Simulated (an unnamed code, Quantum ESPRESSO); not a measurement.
# 2H-WSeTe, 1 layer: the dipole at a withheld member of a series

**Set-up.** Quantum ESPRESSO 7.5, PBE, GBRV ultrasoft. Cell and atoms are relaxed without a field with a D3(BJ) correction and then held. Sawtooth field with dipole correction, 17 Å of vacuum in the starting cell, Fermi-Dirac smearing of 0.002 Ry; bands along a path at each field. The series steps the field along the normal.

```tsv
field along the normal	dipole (e Å)
0 V/Å	−0.0404
0.05 V/Å	−0.0239
0.1 V/Å	−0.0073
0.2 V/Å	0.0258
0.3 V/Å	0.0590
```

One more run was made and is withheld. What is the dipole at 0.4 V/Å?

By hand: The rows at 0.2 V/Å and 0.3 V/Å give a slope of (0.0590 − (0.0258))/(0.3 − (0.2)) = 0.332, so a straight line gives 0.0922 e Å. A parabola through these and the row at 0.1 V/Å gives 0.0923 e Å.

What the calculation gave: 0.0922 e Å. The line misses by 0.0000 and the parabola by +0.0001 e Å. Both misses are under 5 % of the step from the nearer row.

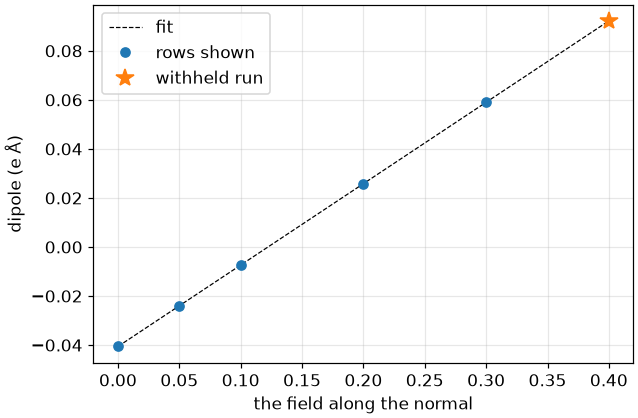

The rows shown, the fit and the withheld run.

**Limits.** Ions are held; semilocal gaps are too small; in strong fields empty levels can belong to the vacuum; one stacking. Members without a usable value, or on the other side of zero field or charge, are not listed.

Measured cost of this study's runs, whether or not they are used above (PBE, TeWSe, 3 atoms), all on 4 MPI ranks of Intel Xeon Platinum 8488C (Sapphire Rapids), shared host:

| program | run | k-mesh | cutoff | runs | wall time |
| --- | --- | --- | --- | --- | --- |
| Quantum ESPRESSO's pw.x | SCF | 12×12×1 | 40 Ry | 11 | 31 to 40 s each |
| Quantum ESPRESSO's pp.x | post-processing | – | – | 11 | 1.7 to 1.8 s each |
| Quantum ESPRESSO's pw.x | bands at fixed density | – | 40 Ry | 11 | 14 to 15 s each |

Each time is that of one step. Some steps read the files of earlier runs, which need not all be listed here.

[Logs are printed without paths, hosts, clocks, repeated set-up lines and the standing remarks that a program may print on its own settings, such as how far it seeks lower states.]
